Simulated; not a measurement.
**Single-point calculation, with input and output: ThIn3**

The run: single-point calculation of ThIn3 (4 atoms in the cell). Method and program: DFT revPBE, scalar-relativistic, plane waves, PAW, no spin polarisation.

It belongs to a series of runs on one base structure; here: volume × 1.02. Figures and captions count atoms from 1; the log counts them from 0 in places.

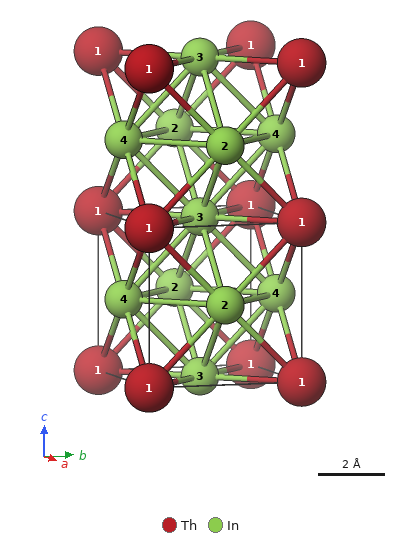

**Figure 1.** The input geometry (ball-and-stick view of the cell of the calculation, repeated 1 × 1 × 2, seen slightly off an axis; atoms are numbered from 1 in the order of the input). Near neighbours in the crystal (not all of them lie inside the picture): Th has 12 In at 3.46 Å; In has 8 In at 3.46 Å and 4 Th at 3.46 Å.

## Results in brief

- outcome: converged
- space group (tolerance 0.01 Å): Pm-3m (221)
- electrons treated: 51
- free energy: −30059.3737 eV
- Fermi energy: 11.092 eV
- gap on the k-point mesh: none (metallic)
- pressure: −3.86 GPa
- largest force (length of the vector): under 0.001 eV/Å
- hardware: 4 threads of Arm Neoverse V2, 24 GiB of memory available, shared host
- wall time: 1.6 s (CPU time 5 s)
- peak memory: 0.42 GiB

## Notes

Spin–orbit coupling is left out, which matters for Th.

## Input
```yaml
crystal:
  lattice:
    - [4.8995825495, 0.0, 0.0]
    - [0.0, 4.8995825495, 0.0]
    - [0.0, 0.0, 4.8995825495]
  atoms:
    - { symbol: Th, position: [0.0, 0.0, 0.0] }
    - { symbol: In, position: [0.0, 0.5, 0.5] }
    - { symbol: In, position: [0.5, 0.5, 0.0] }
    - { symbol: In, position: [0.5, 0.0, 0.5] }
basis:
  ecutwfc: 420
  ecutrho_ratio: 4
kpoints:
  mp_grid: { grid: [6, 6, 6] }
hamiltonian:
  xc: revpbe
scf:
  occupations: { method: gaussian, width: 0.05 }
output:
  forces: true
  stress: true
  eigenvalues: true
```

Run as:
```bash
dft run input.yaml --threads 4 --pin off --max-ram 6144MiB --backend cpu --events-out ev --progress --plain --runs-dir out
```

## The program's output
```
Engine: dft, aarch64-unknown-linux-gnu
Pseudopotentials: kind: paw
Pseudopotential: Th, paw, valence charge 12, recommended cutoff 420 eV (normal), Th.paw
Pseudopotential: In, paw, valence charge 13, recommended cutoff 420 eV (normal), In.paw
Functional definition: revPBE
  parameter kappa = 1.245
  parameter beta = 0.06672455060314922
  exchange = pbe_x(kappa = kappa, mu = beta*pi^2/3)
  correlation = pbe_c(beta = beta)
Crystal: 4 atoms, lattice volume = 117.619 Å³
Basis set: ecut = 420 eV, 2325 PW (Γ), exchange–correlation on 72×72×72 points (8 copies of the dense FFT grid, shifted against one another)
Bands: 31, of which v1, the nominal top of the filled ones, is band 26 counted from 1 (25 counted from 0)
Symmetry: 48 space group operations
Space group: Pm-3m (ITA 221), of the structure as read, at distance tolerance 4.9e-5 Å
k-points: 20 of 216
Non-local potential: Th, projectors of the file, l = 0: 3, l = 1: 2, l = 2: 2, l = 3: 3
Non-local potential: In, projectors of the file, l = 0: 2, l = 1: 2, l = 2: 2, l = 3: 2
PAW form: soft (Blöchl's): semilocal exchange-correlation on the pseudo side does not see the compensation charge
PAW frozen core: Th, regenerated for the run's functional, and the local potential with it (the file was generated under x = pbe(κ = 0.804, μ = 0.2195149727645171), c = pbe(β = 0.06672455060314922))
PAW frozen core: In, regenerated for the run's functional, and the local potential with it (the file was generated under x = pbe(κ = 0.804, μ = 0.2195149727645171), c = pbe(β = 0.06672455060314922))
PAW one-centre angular grid: Th, 590 points (default); XC on 64 Gauss nodes
PAW one-centre angular grid: In, 590 points (default); XC on 64 Gauss nodes
Initial density: superposition of atomic densities (neutral atoms: chi_scale 0, normalization atom), corrected by the library's trained network
Initial wavefunctions: pseudopotential atomic-orbital guess
Functional: x = revpbe(κ = 1.245, μ = 0.2195149727645171), c = pbe(β = 0.06672455060314922)
SCF iter   1: F=—  HF=-30059.374394 eV  |F-HF|=—  |Δ(HF+E_count)|=         —  Δρ=2.81e-3  dr2=5.92e-3  ethr=1.77e-3  ⟨swp⟩=6.0  Hψ=2569  notcnv=0
preconditioner: auto → Kerker (q_TF=auto, 2.374 Å⁻¹)  [metal: Δε(μ)=0.022 eV  Ē_g=12.942 eV  σ=0.050 eV  W_gap=0.24  n_scr=26 (ndim 8)  ℏωp=24.0 eV  f_vac=0.000  D(μ)=4.76/eV (n_scr^D=32)]
SCF iter   2: F=—  HF=-30059.373434 eV  |F-HF|=—  |Δ(HF+E_count)|=   9.60e-4  Δρ=1.31e-3  dr2=1.51e-3  ethr=1.16e-5  ⟨swp⟩=2.0  Hψ=1340  notcnv=0  defer=4
SCF iter   3: F=—  HF=-30059.373659 eV  |F-HF|=—  |Δ(HF+E_count)|=   2.25e-4  Δρ=3.42e-4  dr2=1.60e-4  ethr=2.96e-6  ⟨swp⟩=2.2  Hψ=769  notcnv=0  defer=5
SCF iter   4: F=—  HF=-30059.373678 eV  |F-HF|=—  |Δ(HF+E_count)|=   1.88e-5  Δρ=9.79e-5  dr2=1.83e-5  ethr=3.14e-7  ⟨swp⟩=2.3  Hψ=1115  notcnv=0  defer=5
SCF iter   5: F=—  HF=-30059.373687 eV  |F-HF|=—  |Δ(HF+E_count)|=   9.55e-6  Δρ=2.46e-5  dr2=1.70e-6  ethr=3.59e-8  ⟨swp⟩=2.1  Hψ=1019  notcnv=0  defer=5
SCF iter   6: F=—  HF=-30059.373687 eV  |F-HF|=—  |Δ(HF+E_count)|=   2.62e-7  Δρ=1.00e-5  dr2=2.16e-7  ethr=3.32e-9  ⟨swp⟩=2.0  Hψ=776  notcnv=0  defer=5
SCF iter   7: F=-30059.373687 eV  HF=-30059.373687 eV  |F-HF|=3.14e-9  |Δ(HF+E_count)|=   2.04e-8  Δρ=2.45e-6  dr2=1.26e-8  ethr=1.96e-10  ⟨swp⟩=7.8  Hψ=2317  notcnv=0
SCF 1 converged in 7 iterations: F = -30059.373687 eV  dr2 = 1.26e-8
  greatest PAW one-centre occupation: 0.981 electrons in one spin orbital (limit 2), on the In atom at site 1 (counted from 0), in its partial waves of l = 2
SCF converged after 7 iterations
Free energy (F): -30059.373687 eV
Harris-Foulkes:  -30059.373687 eV  (|F-HF|=3.14e-9)
Internal energy: -30059.367762 eV  (E = F + TS)
E sigma→0 (E₀):  -30059.370725 eV
Entropy (-TS):   -0.005925 eV (-1.481 meV/atom)
Fermi energy:    11.091859 eV
--- Per-component energies (eV) ---
  E_band       = -96.562477
  E_kinetic    = 944.616938
  E_local      = -3729.816050  (includes V_loc(G=0)·N_el)
  E_nonlocal   = 1255.002767
  E_hartree    = 1426.987589
  E_xc         = -1034.322838
  E_vxc        = -471.707559  (∫ρ·V_xc dr)
  E_paw        = -24538.508664  (= ΣΔE_a)
  E_vpaw       = -948.633755  (= ΣTr[D̂ρ^β])
  E_aug_tail   = 0.000078  (compensation charges beyond the density's cutoff)
  E_ewald      = -4383.445745
  E_core_change = 0.118163  (= ΣΔE_core)
  E_smearing   = -0.005925  (= −TS)
  E_closure    = 0.000000  (closes the sum)
  Σ components = -30059.373687   (vs F -30059.373687, Δ=0.00e0)
--- Forces (eV/Å), atoms counted from 1 ---
  atom   1  Th    -0.00000000    -0.00000000    -0.00000000
  atom   2  In     0.00000000     0.00000000    -0.00000000
  atom   3  In     0.00000000     0.00000000    -0.00000000
  atom   4  In    -0.00000000    -0.00000000     0.00000000
  max |Σ_I F_I| component: 4.18e-29 eV/Å
--- Stress (GPa, compression-positive) ---
       -3.860166       0.000000      -0.000000
        0.000000      -3.860166       0.000000
        0.000000       0.000000      -3.860166
  P = ⅓ Tr σ = -3.8602 GPa (-38.602 kbar)
--- Band table (eV; the first three rows and the last of 20) ---
  k-point 0: bands = ["-29.2226", "-7.0507", "-7.0507", "-7.0507", "-3.4875", "-3.4875", "-3.4875", "-3.4874", "-3.3521", "-3.3521", "-3.2879", "-3.2879", "-3.2879", "-3.2402", "-3.2402", "-3.1158", "-3.1158", "-3.1158", "-3.1132", "2.7125", "7.7806", "7.7806", "9.8828", "9.8828", "9.8828", "11.8272", "11.8272", "11.8272", "12.5471", "12.6270", "12.6270"]
  k-point 1: bands = ["-29.2223", "-7.0788", "-7.0545", "-7.0545", "-3.4826", "-3.4677", "-3.4628", "-3.4628", "-3.3450", "-3.3368", "-3.2927", "-3.2781", "-3.2781", "-3.2511", "-3.2399", "-3.1409", "-3.1409", "-3.1251", "-3.1158", "2.9378", "7.1107", "7.9228", "9.8037", "9.8037", "10.2067", "11.3472", "11.6267", "11.6267", "12.5293", "12.6470", "12.6470"]
  k-point 2: bands = ["-29.2217", "-7.1337", "-7.0620", "-7.0620", "-3.4719", "-3.4190", "-3.3960", "-3.3960", "-3.3309", "-3.3033", "-3.2984", "-3.2832", "-3.2601", "-3.2601", "-3.2403", "-3.2071", "-3.2071", "-3.1559", "-3.1158", "3.5819", "5.8358", "8.3332", "9.5934", "9.5934", "10.3283", "11.0509", "11.5532", "11.5532", "12.5083", "12.6608", "12.6608"]
  k-point 19: bands = ["-29.2197", "-7.1109", "-7.1109", "-7.1109", "-3.4124", "-3.4055", "-3.4055", "-3.4055", "-3.3602", "-3.3602", "-3.3602", "-3.2760", "-3.2760", "-3.2760", "-3.2536", "-3.2536", "-3.1263", "-3.1263", "-3.1263", "6.0831", "6.0831", "6.0831", "8.0101", "9.5887", "9.5887", "9.5887", "12.4267", "12.4267", "12.4267", "12.5500", "12.5500"]
```
